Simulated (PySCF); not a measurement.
# Atomic calculation, with input and output: Ne²⁺

System: Ne²⁺, configuration 1s2 2s2 2p3 3s1, multiplicity 5.
Method: unrestricted B2PLYP, aug-cc-pwCVTZ, non-relativistic, point nucleus (PySCF).

### Output (extracts)
```
damping factor = 0
level_shift factor = 0
DIIS = <class 'pyscf.scf.diis.CDIIS'>
diis_start_cycle = 1
diis_space = 10
diis_damp = 0
SCF conv_tol = 1e-09
SCF conv_tol_grad = None
number electrons alpha = 6  beta = 2
XC functionals = 0.53*HF + 0.47*B88, 0.73*LYP
    A. D. Becke.,  Phys. Rev. A 38, 3098 (1988)
    C. Lee, W. Yang, and R. G. Parr.,  Phys. Rev. B 37, 785 (1988)
    B. Miehlich, A. Savin, H. Stoll, and H. Preuss.,  Chem. Phys. Lett. 157, 200 (1989)
cycle= 1 E= -125.161650445219  delta_E= -0.00135  |g|= 0.00722  |ddm|= 0.0817
cycle= 2 E= -125.161660698546  delta_E= -1.03e-05  |g|= 0.000802  |ddm|= 0.0178
cycle= 3 E= -125.161660942717  delta_E= -2.44e-07  |g|= 0.000131  |ddm|= 0.00379
cycle= 4 E= -125.161660947931  delta_E= -5.21e-09  |g|= 1.68e-05  |ddm|= 0.000485
cycle= 5 E= -125.161660948061  delta_E= -1.3e-10  |g|= 3.86e-07  |ddm|= 0.000106
converged SCF energy = -125.161660948061  <S^2> = 6.0011722  2S+1 = 5.0004689
```

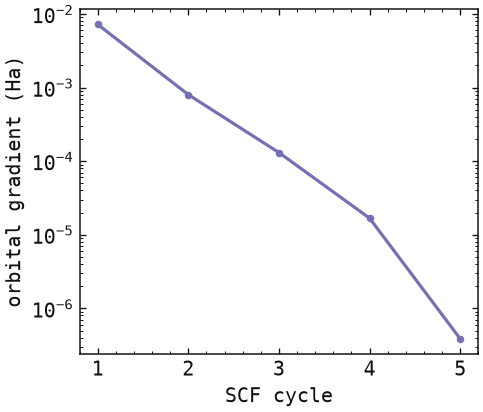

**Figure 1.** Convergence: orbital gradient against the SCF cycle. The residual falls at every step. It goes from 0.0072 to 3.9×10⁻⁷ in 5 steps.

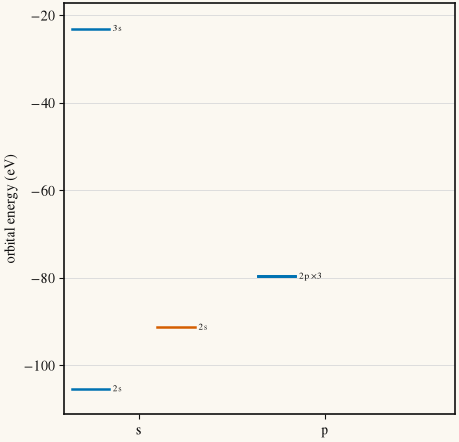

**Figure 2.** Orbital energies of the mean field, from the top down to −105.4 eV, by angular momentum, α spin at the left of each column and β at the right; ×n counts the orbitals under one label. Empty levels that the record names by l alone aren't drawn. The highest filled orbital is 3s α at −23.0 eV, the lowest empty one p β at −55.6 eV.

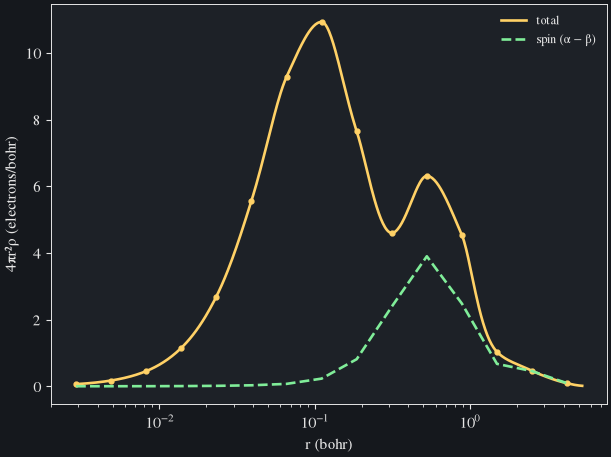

**Figure 3.** Spherically averaged radial density 4πr²ρ of the mean field and its spin part; markers are the stored points, which are sparse, and the line is a monotone interpolation between them. The largest stored value is 10.9 electrons/bohr at r = 0.11 bohr. Root-mean-square radii of the shells: 1s 0.183, 2p 0.836, 2s 0.875, 3s 2.74 bohr.

### The input
```python
from pyscf import gto, scf, dft, mp, cc
import basis_set_exchange as bse
mol = gto.M(atom="Ne 0 0 0", charge=2, spin=4, symmetry="D2h",
            basis=gto.basis.parse(bse.get_basis("aug-cc-pwCVTZ", elements=["Ne"], fmt="nwchem")))
mf = dft.UKS(mol, xc="0.53*HF + 0.47*B88, 0.73*LYP")
mf.irrep_nelec = {'Ag': (3, 2), 'B1u': (1, 0), 'B2u': (1, 0), 'B3u': (1, 0)}
mf.kernel()
```

The script is an equivalent of what the driver set up; the driver started from orbitals of its own, so the log can be shorter than this script's would be, and it computed the properties (radii, ⟨L²⟩, response) afterwards. It held the occupations shell by shell, which the script's counts by irreducible representation don't always enforce. The second-order step of the double hybrid, with the core frozen, followed the SCF and isn't in the script.

### Key numbers

| quantity | value |
| --- | --- |
| outcome | converged |
| total energy | −125.198038 hartree |
| mean-field energy | −125.161661 hartree |
| kinetic energy | 125.000384 hartree |
| second-order correlation (valence shells only, unscaled; the total energy holds 0.27 of it) | −0.134729 hartree |
| ⟨S²⟩ | 6.001 |
| SCF iterations | 5 |
| hardware | 1 CPU thread, shared host |

### Remarks

This is not the ground configuration of the species.
